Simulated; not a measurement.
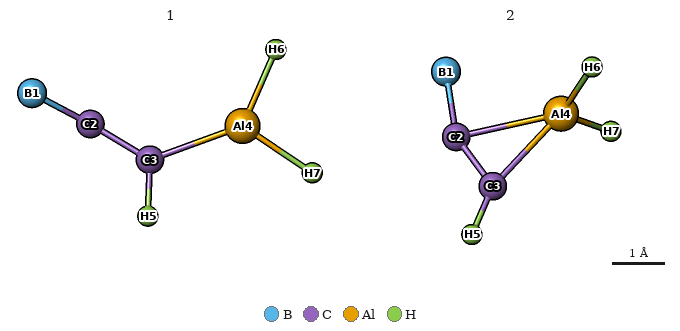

Two geometries of C2H3AlB (charge −1), drawn at one scale. One is the start of a relaxation, the other its converged end. Style: ball-and-stick. Shown face on.

Method: RKS BLYP-D4/def2-SVP. (no spin polarisation; force threshold 0.015 eV/Å; at most 40 steps)

Question: Which geometry has the lower energy?

Answer: Structure 2 is the relaxed one. The run was meant to prepare an end point of a later path (torsion) calculation, from a guessed geometry; whether the relaxed structure still is that end point isn't judged here. The largest move after the best rigid fit is that of B1, 1.82 Å. By element the largest moves are B 1.82 Å, H 1.79 Å, C 0.79 Å, Al 0.51 Å. Among the contacts that change: B1–Al4 4.157 → 2.509 Å, C2–Al4 2.991 → 2.096 Å, B1–C2 1.367 → 1.463 Å, C3–Al4 1.936 → 2.015 Å. Bond angles that change, for instance: C2–C3–Al4 129.3° → 74.2°, Al4–C3–H5 110.6° → 159.9°, H6–Al4–H7 100.4° → 117.4°. Among other motions, torsion angles change about C2–C3 by about 100°. Over 18 geometry steps the energy falls by 142.4 kJ/mol. Largest force component: 2.8 eV/Å at the start, 0.0064 eV/Å at the end.

Limits of the set-up: the basis has no diffuse functions, which an anion needs.

The BLYP-D4/def2-SVP relaxation behind this (7 atoms in its input) took 14 s on one thread of AMD EPYC 9R45 (Zen 5), with a peak memory of 0.18 GiB. Launch command: `dft run input.yaml --threads 1 --pin off --max-ram 2048MiB --backend cpu --events-out ev --progress --plain --runs-dir out`. The host was shared, and the program was a development build.
